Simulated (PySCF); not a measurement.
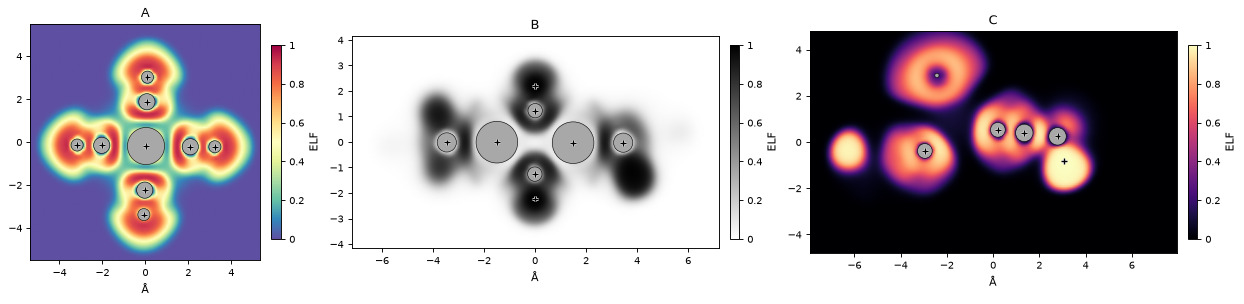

The ELF of 3 systems, each on a plane through atoms (crosses mark nuclei in the plane; grey discs cover the cores).

These are results of CAM-B3LYP/def2-SVPD, SCF density, gas phase (PySCF 2.14.0), not measurements.

System 1: C4H12O2Zn2, the plane of atoms Zn1, O4 and Zn5. Geometry: PBE0-D3(BJ)/def2-SVP.

```csv
atom,x (Å),y (Å),z (Å)
Zn,1.2493,0.3510,-0.8776
C,3.0587,0.8391,-1.4691
C,4.0973,0.9165,-0.3515
O,-0.4393,1.1657,-0.3699
Zn,-1.5189,-0.4245,-0.0680
C,-3.3609,-0.9198,0.4047
C,-3.7005,-0.7930,1.8884
O,0.1954,-1.2379,-0.4857
H,3.0052,1.8044,-2.0023
H,3.3794,0.1027,-2.2271
H,3.8311,1.6666,0.4115
H,5.1005,1.1887,-0.7262
H,4.2083,-0.0447,0.1773
H,-0.7016,2.0869,-0.3822
H,-3.5412,-1.9548,0.0649
H,-4.0476,-0.2930,-0.1916
H,-3.5611,0.2357,2.2601
H,-4.7476,-1.0698,2.1069
H,-3.0666,-1.4417,2.5158
H,0.4224,-2.1638,-0.5793
```

System 2: C4H6Br2N2Zn (ZnBr2(NCMe)2), the plane of atoms C5, C6 and H8. Geometry: PBE0-D3(BJ)/def2-SVP.

```yaml
atoms:
  - { symbol: Zn, position_ang: [1.1735, 0.0181, 0.8690] }
  - { symbol: Br, position_ang: [0.6195, 0.5401, 3.0638] }
  - { symbol: Br, position_ang: [3.1196, -0.3749, -0.3296] }
  - { symbol: N, position_ang: [0.1553, 1.6197, -0.1082] }
  - { symbol: C, position_ang: [-0.2544, 2.6957, -0.1590] }
  - { symbol: C, position_ang: [-0.7358, 4.0587, -0.1851] }
  - { symbol: H, position_ang: [-0.0832, 4.6800, 0.4457] }
  - { symbol: H, position_ang: [-1.7601, 4.1011, 0.2110] }
  - { symbol: H, position_ang: [-0.7232, 4.4485, -1.2124] }
  - { symbol: N, position_ang: [0.0157, -1.6547, 0.2266] }
  - { symbol: C, position_ang: [-0.1480, -2.7393, -0.1277] }
  - { symbol: C, position_ang: [-0.3232, -4.1035, -0.5760] }
  - { symbol: H, position_ang: [0.4679, -4.7329, -0.1430] }
  - { symbol: H, position_ang: [-0.2528, -4.1462, -1.6722] }
  - { symbol: H, position_ang: [-1.3034, -4.4863, -0.2589] }
```

System 3: C8H6O6W (W(C(OMe)Me)(CO)5), the plane of atoms C14, W1 and C18. Geometry: PBE0-D3(BJ)/def2-SVP; core potentials replace the inner electrons of W.

```xyz
21

W     0.1785   -0.1297   -1.0539
C     0.1432   -0.1778    1.1318
C     1.1422   -0.9711    1.9186
O    -0.6365    0.4248    1.9874
C    -1.6869    1.2843    1.5767
H     2.0959   -0.4159    1.9109
H     0.8293   -1.1091    2.9644
H     1.3442   -1.9403    1.4434
H    -2.0620    1.7632    2.4887
H    -2.4886    0.7000    1.1062
H    -1.3175    2.0415    0.8730
C     0.3406   -0.1976   -3.1043
O     0.4404   -0.2450   -4.2454
C     2.2358   -0.2139   -0.9429
O     3.3796   -0.2639   -0.8978
C    -1.8636   -0.0345   -1.2963
O    -2.9938    0.0260   -1.4867
C     0.2594    1.9292   -1.1292
O     0.2988    3.0738   -1.1897
C     0.1007   -2.1919   -1.0101
O     0.0738   -3.3362   -0.9745
```

### Match each panel to its system.

Panel A is system 3, C8H6O6W: the plane holds W, C and O. C–O (1.15 Å): the ELF peaks at about 0.85 between the atoms (a multiple bond). Panel B is system 1, C4H12O2Zn2: the plane holds Zn, C, O and H. Zn–O (1.94 Å): the ELF peaks at about 0.85 in the valence shell of O, 0.6 Å from its nucleus, and is about 0.15 at the midpoint. Panel C is system 2, C4H6Br2N2Zn: the plane holds N, C and H. C–N (1.15 Å): the ELF peaks at about 0.85 between the atoms: a short, multiple covalent bond.

Time and hardware: 3 timed runs behind this (TDDFT CAM-B3LYP/def2-SVPD; inputs of 15 to 21 atoms) took 1.7 to 2.7 min of wall time each, on 2 threads of AMD EPYC 7R43 or AMD EPYC 9R45. The hosts were shared with other jobs, which can slow a run.
